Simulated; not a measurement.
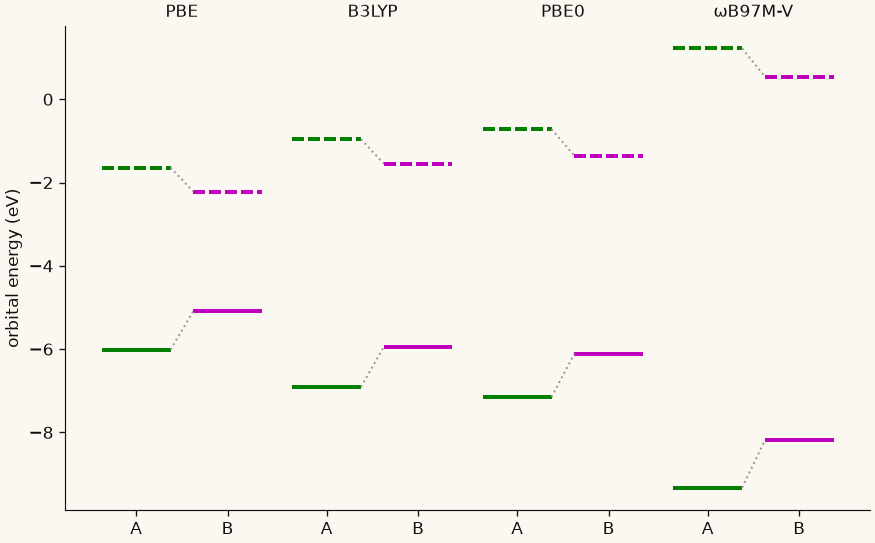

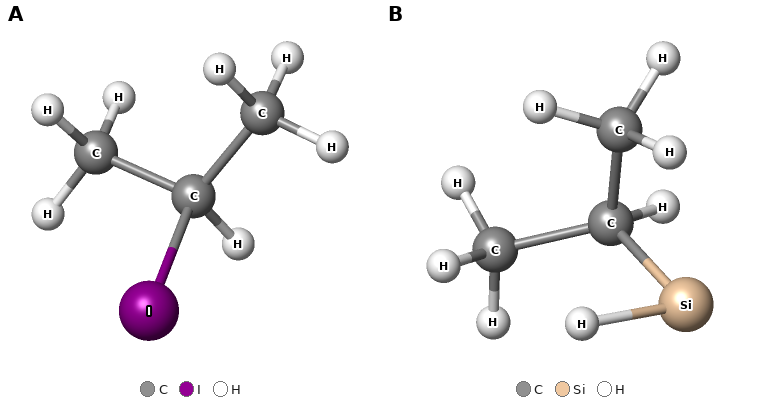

One change: A, C₃H₇I (SMILES CC(C)I), becomes B, C₃H₈Si (SMILES CC(C)[SiH]). I on C is replaced by SiH. HOMO (solid) and LUMO (dashed) computed in def2-TZVPP at PBE0-D4/def2-TZVP geometries, both minima by their frequencies, gas phase. Empty levels above zero depend strongly on the basis.

What does the change do to HOMO and LUMO?

PBE: the HOMO rises by 0.93 eV, the LUMO falls by 0.58 eV, and the separation goes from 4.37 to 2.87 eV. B3LYP: the HOMO rises by 0.97 eV, the LUMO falls by 0.59 eV, and the separation goes from 5.95 to 4.39 eV. PBE0: the HOMO rises by 1.04 eV, the LUMO falls by 0.64 eV, and the separation goes from 6.43 to 4.75 eV. ωB97M-V: the HOMO rises by 1.14 eV, the LUMO falls by 0.68 eV, and the separation goes from 10.55 to 8.73 eV.

Do the functionals agree on the effect?

They agree on the direction for both levels; the HOMO shift lies between 0.93 and 1.14 eV and the LUMO shift between −0.68 and −0.58 eV, while the separations themselves differ by up to 6.2 eV between functionals.

Caveats: core potentials past krypton; spin-orbit coupling is left out, and with I it can shift these values.
